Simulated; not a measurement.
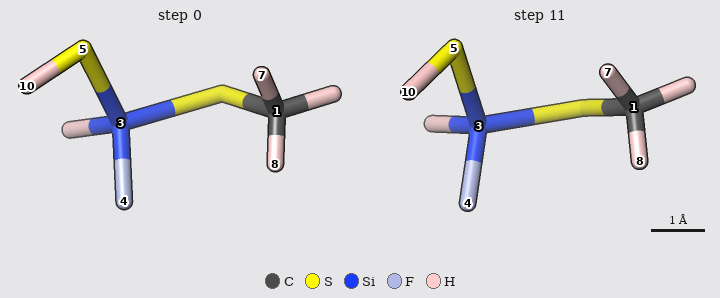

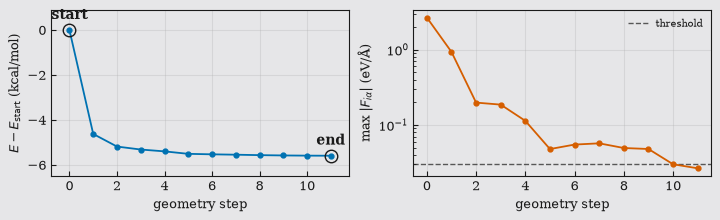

First and last geometry of a relaxation of CH5FS2Si (coarse preliminary run), with the history of the run. Style: stick. Shown from a free direction.

The start comes from a force field.

Level of theory: RKS PBE-D4/def2-SVP.

Input
```yaml
crystal:
  periodic: [false, false, false]
  atoms:
    - {symbol: C, position_ang: [-1.264200, -0.077600, 1.342100]}
    - {symbol: S, position_ang: [-0.044500, 1.199300, 0.991300]}
    - {symbol: Si, position_ang: [1.123100, 0.263900, -0.522000]}
    - {symbol: F, position_ang: [1.569600, -1.219000, -0.039700]}
    - {symbol: S, position_ang: [0.040100, 0.146600, -2.341200]}
    - {symbol: H, position_ang: [-1.975900, 0.358600, 2.113300]}
    - {symbol: H, position_ang: [-1.888200, -0.226700, 0.442800]}
    - {symbol: H, position_ang: [-0.826500, -0.950700, 1.672300]}
    - {symbol: H, position_ang: [2.411800, 1.038800, -0.692700]}
    - {symbol: H, position_ang: [0.937900, -0.584500, -2.963100]}
basis:
  gaussian: {orbitals: def2-SVP}
hamiltonian: {xc: pbe, dispersion: d4}
relax: {f_tol: 0.03, max_steps: 200}
```

Run as
```bash
dft run in.yaml --threads 4 --pin off --events-out ev --progress --plain --max-ram 10444MiB
```

Question: Did the run converge, and what did it change?

Answer: It converged. The energy falls by 5.59 kcal/mol in 11 geometry steps. Largest force component: 2.7 eV/Å at the start, 0.027 eV/Å at the end. H10 moves most after the best rigid fit: 0.51 Å. By element the largest moves are H 0.51 Å, F 0.32 Å, S 0.29 Å, Si 0.14 Å, C 0.11 Å. Near-neighbour distances that change, for instance: C1–H8 1.031 → 1.107 Å, S5–H10 1.314 → 1.365 Å, C1–S2 1.800 → 1.842 Å, Si3–S5 2.120 → 2.153 Å. Bond angles that change, for instance: H6–C1–H7 104.5° → 109.6°, F4–Si3–S5 110.2° → 106.0°, S2–Si3–F4 110.0° → 113.9°. Among other motions, groups turn about Si3–S5 by about 25°.

A run of the calculation behind this (10 atoms in its input) took 17 s of wall time on 4 threads of Arm Neoverse V2. The host was shared, so the time is rough. The program was a development build.
